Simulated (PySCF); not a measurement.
# triplet BHF2: levels of theory compared

Wanted: a comparison of 6 runs (UHF/STO-3G, U-wB97M-V/def2-TZVPP, UB2PLYP/def2-TZVPP, UBHLYP/def2-TZVPP, UM06-L/def2-TZVPP, UPBE0/def2-TZVPP) of triplet BHF2. Input form: a Python script.

The results are computed with PySCF 2.14.0.

2 further runs of the same task are left out: 2 set aside as unsound or not needed. Runs told in other sessions of the task aren't counted.

## (1) The molecule

BHF2 has 4 atoms, charge 0, and is taken as a triplet. SMILES of the parent species: `FBF`. Geometry: relaxed at PBE0-D4/def2-TZVP. That shape belongs to the parent species and isn't relaxed for this state.

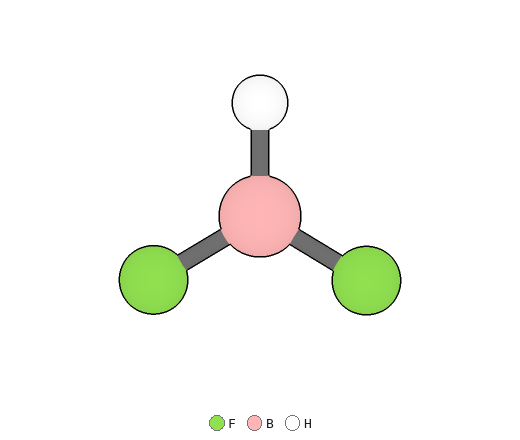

The structure, seen from a chosen angle (fluorine green, boron pink, hydrogen white).

## (2) A single-point energy at UHF/STO-3G (run 1)

Input file geometry.xyz:

```xyz
4

F      1.154300     0.456900    -0.361900
B     -0.001900    -0.031000     0.025200
F     -1.095400     0.528700    -0.438900
H     -0.057000    -0.954600     0.775600
```

Input file job.py:

```python
from pyscf import gto

molecule = gto.Mole()
molecule.atom = 'geometry.xyz'
molecule.charge = 0
molecule.spin = 2
molecule.verbose = 3
molecule.max_memory = 1860
molecule.basis = 'sto-3g'
molecule.build()

mf = molecule.UHF()
mf.conv_tol = 1e-10
mf.kernel()
if not mf.converged:
    mf = mf.newton().run(mf.mo_coeff, mf.mo_occ)

energy = mf.e_tot
print('Final energy', energy)
```

On the command line:

```sh
OMP_NUM_THREADS=1 python job.py
```

Log:

```text
<dir> SyntaxWarning: invalid escape sequence '\W'
  S = {(paw_set(r)[0], bool(re.search(r"spin_orbit\W+true|paw_fr", str((r.get("files") or {}).get("input") or "")) or re.search("(?i)spin.orbit\W+(value\W+)?(true|yes)|value\W+spin-orbit", json.dumps(r.get("inputs"), default=str)))) for r in records}

WARN: HOMO 0.196940847846224 >= LUMO -0.436018162647936

converged SCF energy = -220.819882504875  <S^2> = 2.0180965  2S+1 = 3.0120402
Final energy -220.81988250487532
```

Run time: 0.85 s. Hardware: 1 thread of Arm Neoverse V1, shared host; peak memory 0.12 GiB.

## (3) The energy at U-wB97M-V/def2-TZVPP (run 2)

Input file start.xyz:

```xyz
4

F      1.154300     0.456900    -0.361900
B     -0.001900    -0.031000     0.025200
F     -1.095400     0.528700    -0.438900
H     -0.057000    -0.954600     0.775600
```

Input file run.py:

```python
from pyscf import gto, dft

mol = gto.M(
    atom='start.xyz',
    spin=2,
    verbose=4,
    max_memory=1860,
    basis='def2-tzvpp',
)

calc0 = dft.UKS(mol, xc='wb97m-v')
calc0.grids.level = 5
calc0.nlcgrids.level = 1
calc0.conv_tol = 1e-10
calc0.kernel()
if not calc0.converged:
    calc0 = calc0.newton().run(calc0.mo_coeff, calc0.mo_occ)

e_tot = calc0.e_tot
print(f'total energy: {e_tot:.8f} hartree')
```

On the command line:

```sh
OMP_NUM_THREADS=1 python run.py
```

Log:

```text
<dir> SyntaxWarning: invalid escape sequence '\W'
  S = {(paw_set(r)[0], bool(re.search(r"spin_orbit\W+true|paw_fr", str((r.get("files") or {}).get("input") or "")) or re.search("(?i)spin.orbit\W+(value\W+)?(true|yes)|value\W+spin-orbit", json.dumps(r.get("inputs"), default=str)))) for r in records}

PySCF version 2.14.0

[... 75 lines left out ...]
[... the frontier-level lines of each cycle are left out ...]
[... 17 lines left out ...]
[... 17 lines left out ...]
[... 17 lines left out ...]
[... 1 line left out ...]
cycle= 12 E= -224.991146914935  delta_E= -1.8e-09  |g|= 5.23e-06  |ddm|= 6.89e-05


cycle= 13 E= -224.991146914998  delta_E= -6.37e-11  |g|= 3.42e-06  |ddm|= 1.48e-05


Extra cycle  E= -224.991146915008  delta_E= -9.15e-12  |g|= 3.15e-06  |ddm|= 4.6e-06
converged SCF energy = -224.991146915008  <S^2> = 2.0036988  2S+1 = 3.0024648
total energy: -224.99114692 hartree
```

It took 96 s on 1 thread of Arm Neoverse V1, shared host; peak memory 0.61 GiB.

Runs 3 to 4 aren't shown in full; the table further down has their settings and results.

## (4) A single-point energy at UM06-L/def2-TZVPP (run 5)

Input file job.py:

```python
from pyscf import gto, dft

mol = gto.Mole()
mol.atom = [
    ('F', (1.154300, 0.456900, -0.361900)),
    ('B', (-0.001900, -0.031000, 0.025200)),
    ('F', (-1.095400, 0.528700, -0.438900)),
    ('H', (-0.057000, -0.954600, 0.775600)),
]
mol.basis = 'def2-tzvpp'
mol.verbose = 3
mol.spin = 2
mol.charge = 0
mol.max_memory = 1860
mol.build()

mf = dft.UKS(mol)
mf.xc = 'm06-l'
mf.conv_tol = 1e-10
mf.grids.level = 5
mf.kernel()
if not mf.converged:
    mf = mf.newton().run(mf.mo_coeff, mf.mo_occ)

energy = mf.e_tot
print(f'total energy: {energy:.8f} hartree')
```

On the command line:

```sh
OMP_NUM_THREADS=1 python job.py
```

Log:

```text
<dir> SyntaxWarning: invalid escape sequence '\W'
  S = {(paw_set(r)[0], bool(re.search(r"spin_orbit\W+true|paw_fr", str((r.get("files") or {}).get("input") or "")) or re.search("(?i)spin.orbit\W+(value\W+)?(true|yes)|value\W+spin-orbit", json.dumps(r.get("inputs"), default=str)))) for r in records}

WARN: HOMO -0.0706083459067983 >= LUMO -0.408572072284414

WARN: HOMO -0.0652408968709395 >= LUMO -0.266463725413801

WARN: HOMO -0.0691691723546306 >= LUMO -0.330331385969906

WARN: HOMO -0.0872356922349269 >= LUMO -0.343991980836982

WARN: HOMO -0.077662447296543 >= LUMO -0.336323637446753

WARN: HOMO -0.078216784744285 >= LUMO -0.336703513898815

WARN: HOMO -0.0781965991698179 >= LUMO -0.336789997423388

WARN: HOMO -0.0777771964599658 >= LUMO -0.336681862743177

WARN: HOMO -0.0777936288407481 >= LUMO -0.33671126190632

WARN: HOMO -0.0777633574402898 >= LUMO -0.336699320546622

WARN: HOMO -0.0777644004631739 >= LUMO -0.336700705008393

WARN: HOMO -0.0777657335307111 >= LUMO -0.336703346451795

WARN: HOMO -0.0777656616967803 >= LUMO -0.33670318397548

converged SCF energy = -225.026953677625  <S^2> = 2.0056554  2S+1 = 3.0037679
total energy: -225.02695368 hartree
```

Run time: 62 s. Hardware: 1 thread of Arm Neoverse V1, shared host; peak memory 0.61 GiB.

## (5) The energy at UPBE0/def2-TZVPP (run 6)

Input file calc.py:

```python
from pyscf import gto, dft

system = gto.M(
    atom='''
F      1.154300     0.456900    -0.361900
B     -0.001900    -0.031000     0.025200
F     -1.095400     0.528700    -0.438900
H     -0.057000    -0.954600     0.775600
''',
    max_memory=1860,
    verbose=3,
    basis='def2-tzvpp',
    charge=0,
    spin=2,
)

myscf = dft.UKS(system)
myscf.xc = 'pbe0'
myscf.grids.level = 5
myscf.conv_tol = 1e-10
myscf.kernel()
if not myscf.converged:
    myscf = myscf.newton().run(myscf.mo_coeff, myscf.mo_occ)

energy = myscf.e_tot
print('E = %.10f Eh' % energy)
```

On the command line:

```sh
OMP_NUM_THREADS=1 python calc.py
```

Log:

```text
<dir> SyntaxWarning: invalid escape sequence '\W'
  S = {(paw_set(r)[0], bool(re.search(r"spin_orbit\W+true|paw_fr", str((r.get("files") or {}).get("input") or "")) or re.search("(?i)spin.orbit\W+(value\W+)?(true|yes)|value\W+spin-orbit", json.dumps(r.get("inputs"), default=str)))) for r in records}

WARN: HOMO -0.0469382034099901 >= LUMO -0.421820321336707

WARN: HOMO -0.135121308856586 >= LUMO -0.306470607024202

WARN: HOMO -0.130274761336857 >= LUMO -0.321029124929311

WARN: HOMO -0.129962130091183 >= LUMO -0.308201002753133

WARN: HOMO -0.131036608061954 >= LUMO -0.307751347712756

WARN: HOMO -0.130687776736252 >= LUMO -0.306889937432686

WARN: HOMO -0.130841929584211 >= LUMO -0.306875822842258

WARN: HOMO -0.130922197756039 >= LUMO -0.306875348841064

WARN: HOMO -0.130919666771515 >= LUMO -0.306818742683426

WARN: HOMO -0.130923498034011 >= LUMO -0.306817057051507

WARN: HOMO -0.130925394473884 >= LUMO -0.306817194906856

WARN: HOMO -0.130925262407029 >= LUMO -0.306816684840705

WARN: HOMO -0.130925192790826 >= LUMO -0.306816721073414

converged SCF energy = -224.838318306107  <S^2> = 2.0041661  2S+1 = 3.0027761
E = -224.8383183061 Eh
```

Wall time 26 s (1 thread of Arm Neoverse V1, shared host); peak memory 0.55 GiB.

## (6) Overview of the runs

| run | level | integration grid | nlc grid | energy (Eh) | dipole moment (D) | HOMO energy (eV) | ⟨S²⟩ | wall time |
| --- | --- | --- | --- | --- | --- | --- | --- | --- |
| 1 | UHF/STO-3G | – | – | -220.819883 | 0.59 | -2.99 | 2.018 | 0.85 s |
| 2 | U-wB97M-V/def2-TZVPP | 5 | 1 | -224.991147 | 1.69 | -5.44 | 2.004 | 96 s |
| 3 | UB2PLYP/def2-TZVPP | 5 | – | -224.926808 | 2.28 | -4.66 | 2.007 | 29 s |
| 4 | UBHLYP/def2-TZVPP | 5 | – | -224.969473 | 2.16 | -4.61 | 2.007 | 28 s |
| 5 | UM06-L/def2-TZVPP | 5 | – | -225.026954 | 1.30 | -2.12 | 2.006 | 62 s |
| 6 | UPBE0/def2-TZVPP | 5 | – | -224.838318 | 1.75 | -3.56 | 2.004 | 26 s |

## (7) Results

| quantity | value |
| --- | --- |
| run 6: total energy | -224.83832 Eh |
| run 6: dipole moment | 1.75 D |
| run 6: HOMO energy (highest over α and β) | -3.56 eV |
| run 6: ⟨S²⟩ | 2.004 |

In words: The dipole moment (its size) runs from 0.59 D (UHF/STO-3G) to 2.28 D (UB2PLYP/def2-TZVPP). The two ends differ in method and basis. A double hybrid's value is that of its SCF part. Totals of different functionals can't be ranked against each other. In run 1 the basis is minimal, so the values are rough. All runs together took 4 min, the longest 96 s.
